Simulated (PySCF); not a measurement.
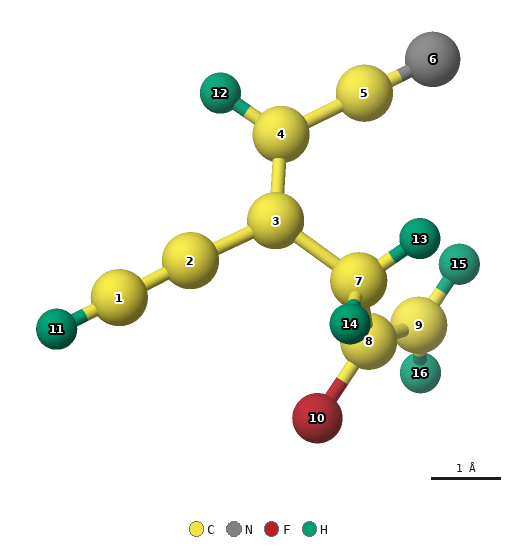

**Figure 1.** The structure (ball-and-stick view, seen at a tilt; atoms are numbered from 1 in the order of the input).

## Run report: C8H6FN, excited-state calculation

C8H6FN, computed with TDDFT PBE0/def2-SVPD, vertical, gas phase, core orbitals frozen in the response (PySCF 2.14.0).

The geometry comes from this level: GFN2-xTB. It belongs to a series of runs on one base structure; here: PBE0/def2-SVPD; 1 states; conv 1e-08.

Input
```
{"job": {"kind": "uv", "xc": "PBE0", "basis": "def2-SVPD", "nstates": 1, "ntriplets": 5, "tda": false, "scf": {"conv": 1e-08}}, "charge": 0, "multiplicity": 1}
C     -2.442682    -1.943306    -0.463062
C     -1.764341    -0.976910    -0.239130
C     -0.933702     0.123467     0.050876
C     -1.122015     1.313333    -0.550849
C     -0.298003     2.421250    -0.306994
N      0.379500     3.328234    -0.113646
C      0.195544    -0.126468     1.019696
C      1.340069    -0.765912     0.286330
C      2.376303    -0.155566    -0.253379
F      1.215020    -2.109416     0.180857
H     -3.040631    -2.780320    -0.669791
H     -1.925680     1.463818    -1.258817
H      0.529123     0.816866     1.452782
H     -0.139823    -0.804007     1.808545
H      2.483621     0.910211    -0.182641
H      3.140097    -0.706327    -0.772187
```

The first line tells a small driver script what to run in PySCF; the rest is the geometry in Å.

Machine: 1 CPU thread, shared host.

Command:
```bash
OMP_NUM_THREADS=1 python <driver script> task.json out
```

The program's output
```
final grid: 144496 points
cycle   1  E = -461.9804249133  dE =  1.532e+00  |g| = 6.257e-01  |ddm| = 1.519e+01
cycle   2  E = -461.7959240763  dE =  1.845e-01  |g| = 1.107e+00  |ddm| = 3.224e+00
cycle   3  E = -462.0570923190  dE = -2.612e-01  |g| = 2.384e-01  |ddm| = 1.929e+00
cycle   4  E = -462.0693964239  dE = -1.230e-02  |g| = 7.508e-02  |ddm| = 4.659e-01
cycle   5  E = -462.0704730813  dE = -1.077e-03  |g| = 2.592e-02  |ddm| = 1.460e-01
cycle   6  E = -462.0706263580  dE = -1.533e-04  |g| = 8.911e-03  |ddm| = 8.235e-02
cycle   7  E = -462.0706448098  dE = -1.845e-05  |g| = 2.971e-03  |ddm| = 2.073e-02
cycle   8  E = -462.0706467645  dE = -1.955e-06  |g| = 8.178e-04  |ddm| = 6.022e-03
cycle   9  E = -462.0706469183  dE = -1.538e-07  |g| = 2.649e-04  |ddm| = 2.458e-03
cycle  10  E = -462.0706469339  dE = -1.564e-08  |g| = 9.752e-05  |ddm| = 7.778e-04
cycle  11  E = -462.0706469363  dE = -2.345e-09  |g| = 2.666e-05  |ddm| = 3.107e-04
converged SCF energy = -462.0706469363

Static polarisability (au): isotropic 101.812, principal 67.664 88.909 148.864

Singlet excitations
state   eV       nm        f      main configurations
  1   4.2349    292.8   0.02113   H->L 0.60, H-1->L 0.36

Triplet excitations (Tamm-Dancoff, eV): 2.8232 3.9505 4.4862 4.8175 5.0501
```

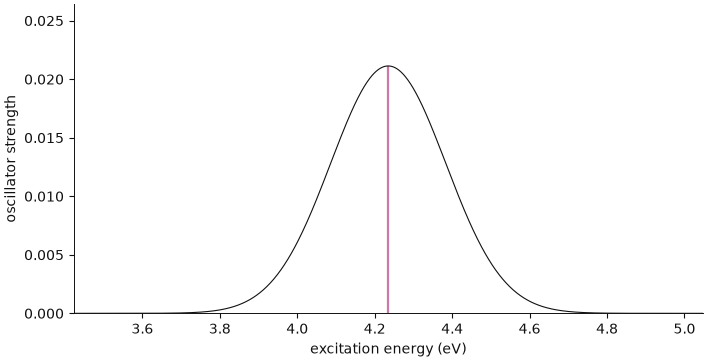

**Figure 2.** Computed excitations as sticks (degenerate states added up, dark ones marked on the axis), with a Gaussian envelope of 0.35 eV full width at half maximum, scaled to the tallest. Of the 1 states the lowest lies at 4.23 eV (f = 0.021); the strongest line is at 4.23 eV, or 293 nm (f = 0.021).

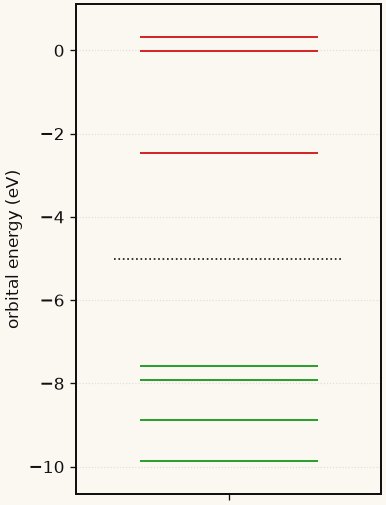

**Figure 3.** Orbital energies near the frontier; the dotted line parts filled from empty levels, and levels within 0.02 eV of each other stand side by side. Highest filled −7.58 eV, lowest empty −2.45 eV, 5.13 eV apart.

Summary

| quantity | value |
| --- | --- |
| outcome | converged |
| total energy | −462.070647 hartree |
| HOMO | −7.58 eV |
| LUMO | −2.45 eV |
| dipole moment | 3.01 D |
| mean polarisability | 101.81 a.u. |
| lowest singlet excitation | 4.23 eV |
| wall time | 83 s |
| peak memory | 1 GiB |

Notes

Settings chosen away from the usual ones: PBE0/def2-SVPD; 1 states; conv 1e-08.

Hardware: one thread of Intel Xeon Platinum 8259CL. The machine was shared with other jobs.
